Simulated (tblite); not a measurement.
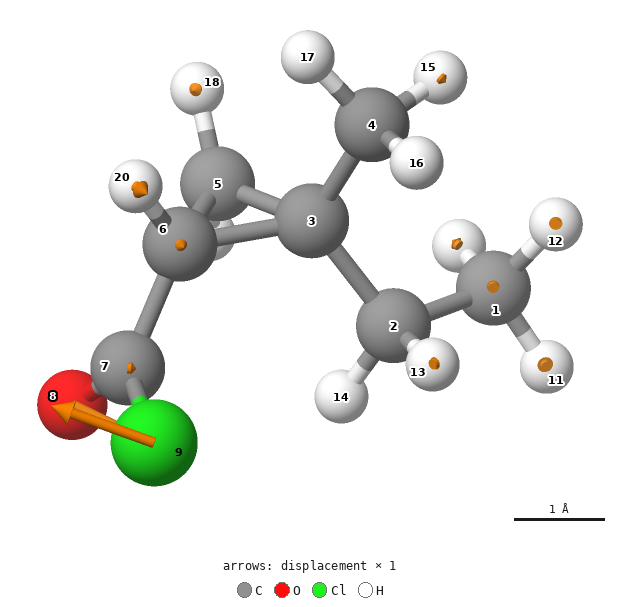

This is a relaxation of C₇H₁₁ClO. The starting structure is drawn; orange arrows show the displacements, at their true length. The two geometries are superimposed by the best rigid fit.

The picture is a ball-and-stick view, seen at a tilt.

Method: GFN2-xTB geometry optimisation, gas phase in tblite. 

**What happened in the run?**

After 112 geometry steps the energy has fallen by 32.1 kJ/mol. The Cl atom moves most after the best rigid fit: 1.22 Å. By element the largest moves are Cl 1.22 Å, O 0.94 Å, H 0.22 Å, C 0.11 Å. Near-neighbour distances that change, for instance: C–Cl 1.733 → 1.784 Å, C–C 1.497 → 1.453 Å, C–O 1.218 → 1.189 Å, C–C 1.517 → 1.539 Å. Bond angles that change, for instance: C–C–O 120.8° → 129.6°, O–C–Cl 127.2° → 119.0°, C–C–C 121.2° → 118.2°. Among other motions, torsion angles change about C–C by about 55°.

Run time: the GFN2-xTB geometry optimisation behind this (20 atoms in its input) took 2.7 s of wall time on one thread of AMD EPYC, with a peak memory of 0.18 GiB. The host was shared with other jobs, which can slow a run.
